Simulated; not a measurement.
```xyz
17

C     1.9864   -1.3483   -0.0413
C     0.8357   -0.4101   -0.2133
C     0.7611    0.4901   -1.2723
C    -0.3144    1.3507   -1.4128
C    -1.3470    1.3262   -0.4861
C    -1.2869    0.4376    0.5708
O    -2.2457    0.3282    1.5395
C    -0.2034   -0.4273    0.7100
O    -0.1542   -1.2949    1.7502
H     2.7159   -1.2170   -0.8409
H     1.6506   -2.3887   -0.0442
H     2.4876   -1.1859    0.9167
H     1.5673    0.5101   -1.9972
H    -0.3538    2.0442   -2.2438
H    -2.1972    1.9949   -0.5831
H    -2.9520    0.9554    1.3689
H    -0.9501   -1.1653    2.2789
```

Geometry: PBE0-D4/def2-TZVP.

Level of theory: RKS PBE0-D4/def2-TZVPP.

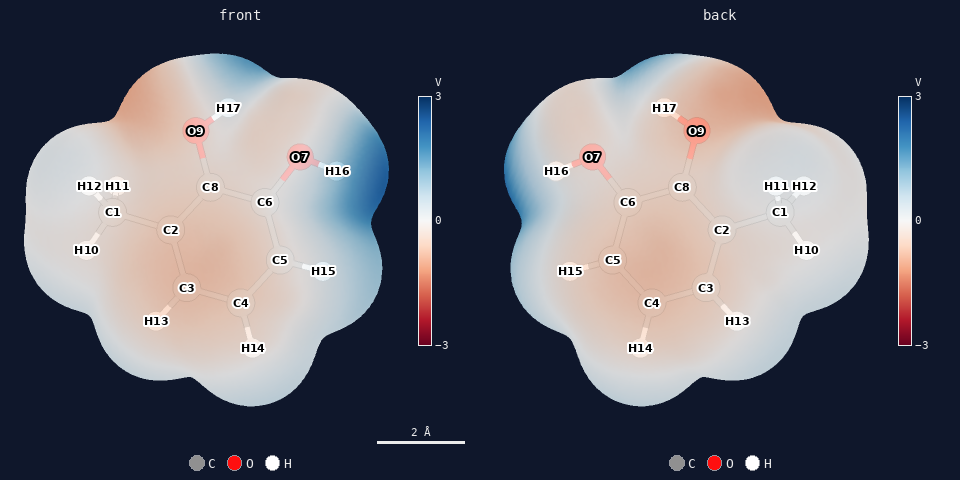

C7H8O2 (SMILES Cc1cccc(O)c1O). The molecular electrostatic potential painted on the density surface at 0.001 e/bohr³, seen from the front and from behind; red is negative and blue positive.

Describe the electrostatic potential map.

The most negative region (about −1.1 V, or −25 kcal/mol for a unit charge) lies over O9, the most positive (about +2.3 V, or +53 kcal/mol for a unit charge) over H16. O9 is a likely acceptor of a hydrogen bond.

The PBE0-D4/def2-TZVPP single point behind this (17 atoms in its input) took 3.4 s of wall time on one NVIDIA H100 GPU, with 2 threads of AMD EPYC 7R13. Launch command: `dft run in.yaml --threads 2 --pin off --events-out ev --progress --plain --max-ram 22528MiB --backend cuda --devices 0, --max-vram 18GiB`. The host and GPU were shared, so the time is rough. The program was a development build.
